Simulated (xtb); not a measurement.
# AlCl2O: geometry relaxation (part 1 of 2)

System: AlCl2O, multiplicity 2, SMILES [O][Al]([Cl])[Cl].
Method: GFN0-xTB (xtb 6.7.1 later snapshot).

The geometry comes from this level: GFN2-xTB.

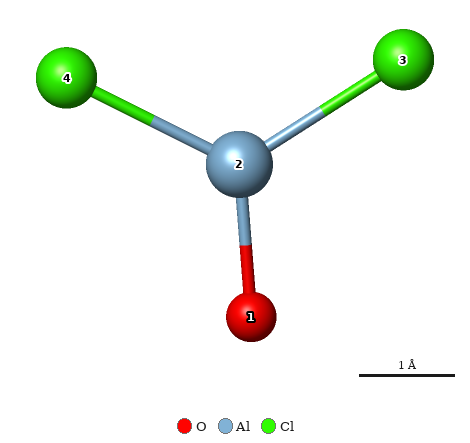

**Figure 1.** The input geometry (ball-and-stick view, seen on its broad side; atoms are numbered from 1 in the order of the input). Sticks mark near contacts. Bond lengths as drawn: Al–Cl 2.05 Å and Al–O 1.62 Å.

Input file (struc.tmol):
```
$coord
      0.159209426000      0.825791419200      3.151893100525  o
     -0.011036000568      0.068615955585      0.182094009369  al
      2.209392195867     -2.841392200987     -1.084249261265  cl
     -2.357584518561      1.946984826202     -2.249756745889  cl
$end
```

File detailed.inp:
```
$chrg 0
$spin 1
$end
```

Run as:
```bash
xtb struc.tmol --gfn 0 -o -I detailed.inp | tee xtb.out
```

Log:
```
* xtb version 6.7.1
   ID    Z sym.   atoms
    1    8 o      1
    2   13 al     2
    3   17 cl     3, 4

           -------------------------------------------------
          |                Calculation Setup                |
           -------------------------------------------------

          program call               : xtb struc.tmol --gfn 0 -o -I detailed.inp
          coordinate file            : struc.tmol
          omp threads                :                     1

           -------------------------------------------------
          |                 G F N 0 - x T B                 |
           -------------------------------------------------

      * Hamiltonian:
        H0-scaling (s, p, d)           2.000000    2.486800    2.270000
        zeta-weighting                 1.000000
      * Dispersion:
        s8                             2.850000
        a1                             0.800000
        a2                             4.600000
        s9                             0.000000
      * Repulsion:
        kExp                           1.500000
        rExp                           1.000000
      * Coulomb:
        alpha                          0.000000
        third order                    atomic
        anisotropic                    false
      * Polar bond correction:
        rad-shift                      0.053700
        strength                      -0.012900
        en-exp                         3.484700
        en-scale                       0.509700

          ...................................................
          :                      SETUP                      :
          :.................................................:
          :  # basis functions                  34          :
          :  # atomic orbitals                  31          :
          :  # shells                           11          :
          :  # electrons                        23          :
          :  electronic temp.          300.0000000     K    :
          :  accuracy                    1.0000000          :
          :  -> integral cutoff          0.2500000E+02      :
          :  -> integral neglect         0.1000000E-07      :
          ...................................................
  Checking positiv definite overlap ...  done.

         #    Occupation            Energy/Eh            Energy/eV
      -------------------------------------------------------------
         1        2.0000           -0.9773223             -26.5943
       ...           ...                  ...                  ...
         6        2.0000           -0.4725337             -12.8583
         7        2.0000           -0.4689526             -12.7608
         8        2.0000           -0.4578310             -12.4582
         9        2.0000           -0.4515669             -12.2878
        10        1.9895           -0.4410548             -12.0017
        11        1.7780           -0.4379244             -11.9165
        12        1.2325           -0.4355987             -11.8532 (HOMO)
        13                         -0.2345995              -6.3838 (LUMO)
        14                         -0.1246556              -3.3921
        15                         -0.0886875              -2.4133
        16                         -0.0824726              -2.2442
        17                         -0.0788183              -2.1448
       ...                                ...                  ...
        31                          1.3427605              36.5384
      -------------------------------------------------------------
                  HL-Gap            0.2009992 Eh            5.4695 eV
             Fermi-level            0.0000000 Eh            0.0000 eV

 EHT (total)                   0 d,  0 h,  0 min,  0.001 sec
 EHT setup                      ...        0 min,  0.000 sec (  2.661%)
 Coordination number            ...        0 min,  0.000 sec (  0.816%)
 EEQ model density              ...        0 min,  0.000 sec (  0.828%)
 D4 Dispersion                  ...        0 min,  0.000 sec (  4.887%)
 Integral evaluation            ...        0 min,  0.000 sec ( 25.045%)
 Cholesky factorization         ...        0 min,  0.000 sec (  2.259%)
 Zeroth order Hamiltonian       ...        0 min,  0.000 sec ( 18.646%)
 Gradient calculation           ...        0 min,  0.000 sec ( 37.929%)

         :::::::::::::::::::::::::::::::::::::::::::::::::::::
         ::                     SUMMARY                     ::
         :::::::::::::::::::::::::::::::::::::::::::::::::::::
         :: total energy             -13.123122650809 Eh    ::
         :: gradient norm              0.012843462216 Eh/a0 ::
         :: HOMO-LUMO gap              5.469467702205 eV    ::
         ::.................................................::
         :: H0 energy                -13.082268440778 Eh    ::
         :: repulsion energy           0.036005451902 Eh    ::
         :: electrostat energy        -0.075802462692 Eh    ::
         :: -> Gsolv                   0.000000000000 Eh    ::
         ::    -> Gsasa                0.000000000000 Eh    ::
         ::    -> Gshift               0.000000000000 Eh    ::
         :: dispersion energy         -0.001057199242 Eh    ::
         :: short-range corr.          0.000000000000 Eh    ::
         :: add. restraining           0.000000000000 Eh    ::
         :: total charge              -0.000000000000 e     ::
         :::::::::::::::::::::::::::::::::::::::::::::::::::::

      -----------------------------------------------------------
     |                   =====================                   |
     |                        A N C O P T                        |
     |                   =====================                   |
     |               Approximate Normal Coordinate               |
     |                Rational Function Optimizer                |
      -----------------------------------------------------------

          ...................................................
          :                      SETUP                      :
          :.................................................:
          :   optimization level            normal          :
          :   max. optcycles                   200          :
          :   ANC micro-cycles                  20          :
          :   degrees of freedom                 6          :
          :.................................................:
          :   RF solver                   davidson          :
          :   write xtbopt.log                true          :
          :   linear?                        false          :
          :   energy convergence         0.5000000E-05 Eh   :
          :   grad. convergence          0.1000000E-02 Eh/α :
          :   maximum RF displ.          1.0000000          :
          :   Hlow (freq-cutoff)         0.1000000E-01      :
          :   Hmax (freq-cutoff)         5.0000000          :
          :   S6 in model hess.         20.0000000          :
          ...................................................

generating ANC from exact Hessian ...
Using Lindh-Hessian (1995)
 Shifting diagonal of input Hessian by    9.8700715120539090E-003
 Lowest  eigenvalues of input Hessian
    0.000000    0.000000    0.000000    0.000000    0.000000    0.000000
    0.010000    0.024271    0.048776    0.199334    0.421279    1.516831
 Highest eigenvalues
    0.010000    0.024271    0.048776    0.199334    0.421279    1.516831

........................................................................
.............................. CYCLE    1 ..............................
........................................................................
     Diagonalization            ...        0 min,  0.000 sec
 * total energy  :   -13.1231227 Eh     change        0.0000000E+00 Eh
   gradient norm :     0.0128435 Eh/α   predicted     0.0000000E+00 (   0.00%)
   displ. norm   :     0.2033899 α      lambda       -0.1525530E-02
   maximum displ.:     0.1970815 α      in ANC's #2, #4, #3, ...

........................................................................
.............................. CYCLE    2 ..............................
........................................................................
     Diagonalization            ...        0 min,  0.000 sec
 * total energy  :   -13.1240836 Eh     change       -0.9609923E-03 Eh
   gradient norm :     0.0075493 Eh/α   predicted    -0.7943212E-03 ( -17.34%)
   displ. norm   :     0.1059856 α      lambda       -0.2424189E-03
   maximum displ.:     0.1045700 α      in ANC's #2, #3, #6, ...

........................................................................
.............................. CYCLE    3 ..............................
........................................................................
     Diagonalization            ...        0 min,  0.000 sec
 * total energy  :   -13.1242361 Eh     change       -0.1524515E-03 Eh
   gradient norm :     0.0057912 Eh/α   predicted    -0.1225731E-03 ( -19.60%)
   displ. norm   :     0.0531379 α      lambda       -0.7736507E-04
   maximum displ.:     0.0459042 α      in ANC's #2, #3, #4, ...

........................................................................
.............................. CYCLE    4 ..............................
........................................................................
     Diagonalization            ...        0 min,  0.000 sec
 * total energy  :   -13.1242968 Eh     change       -0.6070348E-04 Eh
   gradient norm :     0.0035923 Eh/α   predicted    -0.3879256E-04 ( -36.10%)
   displ. norm   :     0.0997238 α      lambda       -0.1302192E-03
   maximum displ.:     0.0765117 α      in ANC's #3, #2, #4, ...

........................................................................
.............................. CYCLE    5 ..............................
........................................................................
     Diagonalization            ...        0 min,  0.000 sec
 * total energy  :   -13.1243939 Eh     change       -0.9715094E-04 Eh
   gradient norm :     0.0027765 Eh/α   predicted    -0.6575537E-04 ( -32.32%)
   displ. norm   :     0.1666529 α      lambda       -0.1631228E-03
   maximum displ.:     0.1487549 α      in ANC's #3, #2, #4, ...

........................................................................
.............................. CYCLE    6 ..............................
........................................................................
     Diagonalization            ...        0 min,  0.000 sec
 * total energy  :   -13.1244752 Eh     change       -0.8126143E-04 Eh
   gradient norm :     0.0100922 Eh/α   predicted    -0.8382521E-04 (   3.15%)
   displ. norm   :     0.0245682 α      lambda       -0.7691050E-04
   maximum displ.:     0.0199296 α      in ANC's #2, #1, #3, ...

........................................................................
.............................. CYCLE    7 ..............................
........................................................................
     Diagonalization            ...        0 min,  0.000 sec
 * total energy  :   -13.1245449 Eh     change       -0.6966358E-04 Eh
   gradient norm :     0.0088000 Eh/α   predicted    -0.3847670E-04 ( -44.77%)
   displ. norm   :     0.1856942 α      lambda       -0.4872225E-03
   maximum displ.:     0.1724780 α      in ANC's #3, #2, #6, ...

........................................................................
.............................. CYCLE    8 ..............................
........................................................................
     Diagonalization            ...        0 min,  0.000 sec
 * total energy  :   -13.1248124 Eh     change       -0.2674954E-03 Eh
   gradient norm :     0.0042177 Eh/α   predicted    -0.2520112E-03 (  -5.79%)
   displ. norm   :     0.0353982 α      lambda       -0.6218813E-04
   maximum displ.:     0.0219145 α      in ANC's #2, #1, #3, ...

........................................................................
.............................. CYCLE    9 ..............................
........................................................................
     Diagonalization            ...        0 min,  0.000 sec
 * total energy  :   -13.1248542 Eh     change       -0.4181781E-04 Eh
   gradient norm :     0.0017331 Eh/α   predicted    -0.3113139E-04 ( -25.55%)
   displ. norm   :     0.0924043 α      lambda       -0.4089810E-04
   maximum displ.:     0.0683490 α      in ANC's #2, #3, #4, ...

........................................................................
.............................. CYCLE   10 ..............................
........................................................................
     Diagonalization            ...        0 min,  0.000 sec
 * total energy  :   -13.1248766 Eh     change       -0.2236305E-04 Eh
   gradient norm :     0.0011541 Eh/α   predicted    -0.2052786E-04 (  -8.21%)
   displ. norm   :     0.0564289 α      lambda       -0.1637981E-04
   maximum displ.:     0.0504412 α      in ANC's #3, #1, #2, ...
```

The xtb run behind this (4 atoms in its input) took 0.03 s (wall time) on one thread of Arm Neoverse V2. The host was shared, so the time is rough.
